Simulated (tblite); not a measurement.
# IPEA1-xTB (ddPCM ε = 2.0, electric field (-0.0006, 0.0005, 0.0016) a.u.) run of C4H7O (SMILES [CH]1CCOC1)

What is the vertical doublet–quartet gap of C4H7O at IPEA1-xTB (ddPCM ε = 2.0, electric field (-0.0006, 0.0005, 0.0016) a.u.)? Input form: a Python script.

The results are computed with tblite 0.8.0.

7 further runs of the same task are left out: 1 that didn't finish, 6 set aside as unsound or not needed.

### Step 1. Starting point

The species is C4H7O (12 atoms), meant as a doublet with charge 0. As SMILES, `[CH]1CCOC1`. The shape is that of a GFN2-xTB optimisation. This is one conformer, not always the lowest.

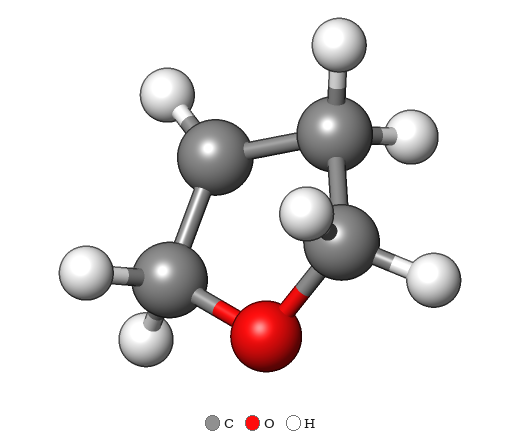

Viewed from a chosen angle; carbon grey, oxygen red, hydrogen white.

### Step 2. The charge distribution at IPEA1-xTB (ddPCM ε = 2.0, electric field (-0.0006, 0.0005, 0.0016) a.u.)

File molecule.sdf:

```

     RDKit          3D

 12 12  0  0  0  0  0  0  0  0999 V2000
    0.5086    1.0052   -0.0269 C   0  0  0  0  0  3  0  0  0  0  0  0
    1.0094   -0.3419    0.3216 C   0  0  0  0  0  0  0  0  0  0  0  0
   -0.2737   -1.1823    0.2148 C   0  0  0  0  0  0  0  0  0  0  0  0
   -1.1377   -0.4881   -0.6645 O   0  0  0  0  0  0  0  0  0  0  0  0
   -0.8770    0.8957   -0.5293 C   0  0  0  0  0  0  0  0  0  0  0  0
    1.0429    1.9250    0.0886 H   0  0  0  0  0  0  0  0  0  0  0  0
    1.4578   -0.3938    1.3173 H   0  0  0  0  0  0  0  0  0  0  0  0
    1.7696   -0.6880   -0.3922 H   0  0  0  0  0  0  0  0  0  0  0  0
   -0.1155   -2.1787   -0.1990 H   0  0  0  0  0  0  0  0  0  0  0  0
   -0.7461   -1.2762    1.2043 H   0  0  0  0  0  0  0  0  0  0  0  0
   -1.0346    1.3682   -1.5078 H   0  0  0  0  0  0  0  0  0  0  0  0
   -1.6036    1.3550    0.1730 H   0  0  0  0  0  0  0  0  0  0  0  0
  2  1  1  0
  3  2  1  0
  4  3  1  0
  5  4  1  0
  5  1  1  0
  6  1  1  0
  7  2  1  0
  8  2  1  0
  9  3  1  0
 10  3  1  0
 11  5  1  0
 12  5  1  0
M  RAD  1   1   2
M  END
$$$$
```

File script.py:

```python
"""IPEA1-xTB single point with population analysis"""
import json
import numpy as np
from tblite.interface import Calculator
from tblite.library import ffi
from rdkit import Chem

mol = Chem.MolFromMolFile("molecule.sdf", removeHs=False, sanitize=False)
symbols = [a.GetSymbol() for a in mol.GetAtoms()]
numbers = np.array([a.GetAtomicNum() for a in mol.GetAtoms()])
positions = mol.GetConformer().GetPositions() / 0.52917721

tb = Calculator("IPEA1-xTB", numbers, positions, charge=0, uhf=1)
tb.set("mixer-damping", 0.05)
tb.add("spin-polarization", 1.0)
tb.add("electric-field", ffi.new("double[3]", [-0.0006, 0.0005, 0.0016]))  # atomic units
tb.add("ddX-solvation", 2.0, "pcm")
tb.add("bond-orders")
tb.add("molecular-multipoles")
res = tb.singlepoint()

thr = 0.3
print(f"Total energy: {res.get('energy') * 27.211386:.8f} eV")
eps = np.atleast_2d(res.get("orbital-energies")) * 27.211386
occ = np.atleast_2d(res.get("orbital-occupations"))
filled = occ.sum(axis=0) if eps.shape[0] == 1 else occ[0]
homo = np.nonzero(filled > 0.5)[0].max()
print(f"HOMO {eps[0, homo]:.4f} eV")
if homo + 1 < eps.shape[1]:
    print(f"LUMO {eps[0, homo + 1]:.4f} eV, gap {eps[0, homo + 1] - eps[0, homo]:.4f} eV")
mu = res.get("dipole") * 2.541746
print(f"dipole: {np.linalg.norm(mu):.4f} D, components " + " ".join(f"{c:.4f}" for c in mu))
q = res.get("charges")
print("atom     charge    atomic energy/Eh")
for i, (s, e) in enumerate(zip(symbols, res.get("energies"))):
    print(f"{s:<2}{i + 1:<3} {q[i]:9.4f} {e:14.6f}")
bo = res.get("bond-orders")
bo = bo[..., 0] if bo.ndim == 3 else bo
print("Wiberg-Mayer bond orders above {}:".format(thr))
for i in range(len(symbols)):
    for k in range(i):
        if bo[i, k] > thr:
            print(f"  {symbols[k]}{k + 1}-{symbols[i]}{i + 1}  {bo[i, k]:.3f}")
print("traceless quadrupole (xx xy yy xz yz zz, e bohr^2):", np.round(res.get("quadrupole"), 4))
out = {k: np.asarray(res.get(k)).tolist() for k in ("energy", "gradient", "charges", "dipole", "orbital-energies", "orbital-occupations", "bond-orders", "energies", "quadrupole")}
out.update(symbols=symbols, positions=(positions * 0.529177210903).tolist())
json.dump(out, open("results.json", "w"))
```

The run is started by

```bash
$ python script.py
```

Output:

```text
------------------------------------------------------------
  cycle        total energy    energy error   density error
------------------------------------------------------------
      1     -18.19138973936  -1.8438919E+01   2.5661856E-01
      2     -18.21697544640  -2.5585707E-02   2.4323902E-01
      3     -18.05290304269   1.6407240E-01   1.1168578E-01
      4     -18.12472931905  -7.1826276E-02   9.8563410E-02
      5     -18.27138408179  -1.4665476E-01   1.8371635E-02
      6     -18.27480560534  -3.4215236E-03   1.3305993E-02
      7     -18.27716204106  -2.3564357E-03   5.7138008E-03
      8     -18.27729953018  -1.3748912E-04   3.9234896E-03
      9     -18.27733253480  -3.3004620E-05   3.2413473E-03
     10     -18.27744540891  -1.1287411E-04   9.3453716E-04
     11     -18.27745552945  -1.0120543E-05   6.8137615E-04
     12     -18.27746554109  -1.0011639E-05   2.0077557E-04
     13     -18.27746563810  -9.7005934E-08   1.1316938E-04
     14     -18.27746549362   1.4448183E-07   9.5872219E-05
     15     -18.27746567657  -1.8295714E-07   2.4573015E-05
     16     -18.27746567786  -1.2849668E-09   1.8239144E-05
------------------------------------------------------------

 total:                                   0.695 sec
Total energy: -497.35517366 eV
HOMO -8.9121 eV
LUMO -5.6263 eV, gap 3.2859 eV
dipole: 2.1687 D, components 1.4912 0.7596 1.3793
atom     charge    atomic energy/Eh
C 1     -0.0590      -2.300907
C 2     -0.0320      -2.443746
C 3      0.0501      -2.491130
O 4     -0.2877      -4.688553
C 5      0.0543      -2.506888
H 6      0.0495      -0.558045
H 7      0.0413      -0.548084
H 8      0.0370      -0.547414
H 9      0.0344      -0.553380
H 10     0.0343      -0.547689
H 11     0.0362      -0.549689
H 12     0.0415      -0.541940
Wiberg-Mayer bond orders above 0.3:
  C1-C3  1.048
  C2-C5  0.990
  C3-H6  0.968
traceless quadrupole (xx xy yy xz yz zz, e bohr^2): [-1.9117 -5.6414  2.2633 -4.115  -3.0396 -0.3517]
```

Run time: 0.85 s. Hardware: 1 thread of Intel Xeon 6975P-C (Granite Rapids), shared host.

Atomic charges (e):

```
atom  Mulliken
  C1    -0.059
  C2    -0.032
  C3    +0.050
  O4    -0.288
  C5    +0.054
  H6    +0.050
  H7    +0.041
  H8    +0.037
  H9    +0.034
 H10    +0.034
 H11    +0.036
 H12    +0.041
```

### Step 3. The quartet

molecule.sdf is that of step 2.

File xtb_job.py:

```python
"""IPEA1-xTB single point with population analysis"""
import json
import numpy as np
from tblite.interface import Calculator
from tblite.library import ffi
from rdkit import Chem

mol = Chem.MolFromMolFile("molecule.sdf", removeHs=False, sanitize=False)
symbols = [a.GetSymbol() for a in mol.GetAtoms()]
numbers = np.array([a.GetAtomicNum() for a in mol.GetAtoms()])
positions = mol.GetConformer().GetPositions() / 0.5291772

calc = Calculator("IPEA1-xTB", numbers, positions, charge=0, uhf=3)
calc.set("mixer-damping", 0.05)
calc.add("spin-polarization", 1.0)
calc.add("electric-field", ffi.new("double[3]", [-0.0006, 0.0005, 0.0016]))  # atomic units
calc.add("ddX-solvation", 2.0, "pcm")
calc.add("bond-orders")
calc.add("molecular-multipoles")
wfn = calc.singlepoint()

thr = 0.1
print(f"total energy: {wfn.get('energy') * 2625.4996:.8f} kJ/mol")
eps = np.atleast_2d(wfn.get("orbital-energies")) * 27.211386
occ = np.atleast_2d(wfn.get("orbital-occupations"))
filled = occ.sum(axis=0) if eps.shape[0] == 1 else occ[0]
homo = np.nonzero(filled > 0.5)[0].max()
print("  MO   occupation   energy/eV")
for i in range(max(0, homo - 4), min(eps.shape[1], homo + 5)):
    print(f"{i + 1:4d} {filled[i]:10.4f} {eps[0, i]:12.4f}")
mu = wfn.get("dipole") * 2.541746
print(f"|mu|: {np.linalg.norm(mu):.4f} D, components " + " ".join(f"{c:.4f}" for c in mu))
q = wfn.get("charges")
print("atom     charge    atomic energy/Eh")
for i, (s, e) in enumerate(zip(symbols, wfn.get("energies"))):
    print(f"{s:<2}{i + 1:<3} {q[i]:9.4f} {e:14.6f}")
bo = wfn.get("bond-orders")
bo = bo[..., 0] if bo.ndim == 3 else bo
print("Bond orders above {}:".format(thr))
for i in range(len(symbols)):
    for k in range(i):
        if bo[i, k] > thr:
            print(f"  {symbols[k]}{k + 1}-{symbols[i]}{i + 1}  {bo[i, k]:.3f}")
print("traceless quadrupole (xx xy yy xz yz zz, e bohr^2):", np.round(wfn.get("quadrupole"), 4))
out = {k: np.asarray(wfn.get(k)).tolist() for k in ("energy", "gradient", "charges", "dipole", "orbital-energies", "orbital-occupations", "bond-orders", "energies", "quadrupole")}
out.update(symbols=symbols, positions=(positions * 0.529177210903).tolist())
json.dump(out, open("results.json", "w"))
```

The run is started by

```bash
$ python xtb_job.py
```

Output:

```text
------------------------------------------------------------
  cycle        total energy    energy error   density error
------------------------------------------------------------
      1     -17.96216283378  -1.8209692E+01   2.6302726E-01
      2     -18.00053340347  -3.8370570E-02   2.4916924E-01
      3     -17.86492061316   1.3561279E-01   1.3889263E-01
      4     -17.95590537729  -9.0984764E-02   1.0067477E-01
      5     -18.04790651484  -9.2001138E-02   2.2756809E-02
      6     -18.04898309330  -1.0765785E-03   1.6780207E-02
      7     -18.05032639059  -1.3432973E-03   1.1879200E-02
      8     -18.05063607796  -3.0968737E-04   6.0184142E-03
      9     -18.05066823213  -3.2154172E-05   4.6981451E-03
     10     -18.05069832299  -3.0090858E-05   2.1724540E-03
     11     -18.05070528103  -6.9580396E-06   1.4916353E-03
     12     -18.05073778525  -3.2504219E-05   5.9249097E-04
     13     -18.05073999056  -2.2053080E-06   4.3525184E-04
     14     -18.05073991067   7.9883563E-08   3.2119519E-04
     15     -18.05074032942  -4.1874971E-07   2.4686571E-04
     16     -18.05074052729  -1.9786422E-07   1.6800557E-04
     17     -18.05074064764  -1.2035199E-07   9.7444596E-05
     18     -18.05074071373  -6.6087090E-08   3.4102554E-05
     19     -18.05074071796  -4.2315307E-09   2.4246584E-05
     20     -18.05074071776   1.9637270E-10   1.4466379E-05
------------------------------------------------------------

 total:                                   0.890 sec
total energy: -47392.21253419 kJ/mol
  MO   occupation   energy/eV
  12     1.0000     -14.1152
  13     1.0000     -13.8771
  14     1.0000     -12.7419
  15     1.0000      -9.0693
  16     1.0000      -5.9203
  17     0.0000      -4.6909
  18     0.0000      -4.1382
  19     0.0000       1.2679
  20     0.0000       4.4695
|mu|: 1.6753 D, components 0.8859 0.6286 1.2755
atom     charge    atomic energy/Eh
C 1     -0.0478      -2.299057
C 2     -0.0118      -2.436542
C 3      0.0632      -2.452475
O 4     -0.1401      -4.618706
C 5      0.0629      -2.474340
H 6      0.0201      -0.560282
H 7      0.0132      -0.547512
H 8      0.0053      -0.542962
H 9     -0.0125      -0.543133
H 10     0.0292      -0.514818
H 11    -0.0022      -0.540412
H 12     0.0206      -0.520502
Bond orders above 0.1:
  C1-C3  1.033
  C2-C5  0.952
  C3-H6  0.929
  H8-H11  0.202
  H9-H12  0.157
traceless quadrupole (xx xy yy xz yz zz, e bohr^2): [-1.4242 -6.2499  2.2059 -3.563  -4.596  -0.7817]
```

Wall time 1 s (1 thread of Intel Xeon 6975P-C (Granite Rapids), shared host).

Atomic charges (e):

| atom | Mulliken |
| --- | --- |
| C1 | -0.048 |
| C2 | -0.012 |
| C3 | +0.063 |
| O4 | -0.140 |
| C5 | +0.063 |
| H6 | +0.020 |
| H7 | +0.013 |
| H8 | +0.005 |
| H9 | -0.013 |
| H10 | +0.029 |
| H11 | -0.002 |
| H12 | +0.021 |

### Step 4. Results

At IPEA1-xTB (ddPCM ε = 2.0, electric field (-0.0006, 0.0005, 0.0016) a.u.):

```
                                        quantity         value
                           doublet: total energy  -18.27747 Eh
                          doublet: dipole moment        2.17 D
               doublet: largest force on an atom    0.654 eV/Å
                           quartet: total energy  -18.05074 Eh
                          quartet: dipole moment        1.68 D
               quartet: largest force on an atom    2.820 eV/Å
vertical energy of the quartet above the doublet      6.170 eV
```

**Reading.** At this shape the quartet lies 6.17 eV (142 kcal/mol) above the doublet. The largest force (doublet) is 0.65 eV/Å: the shape isn't a stationary point for this species at this level. Mulliken charges (doublet) run from -0.29 on O4 to +0.05 on C5. Mulliken charges (quartet) run from -0.14 on O4 to +0.06 on C3.
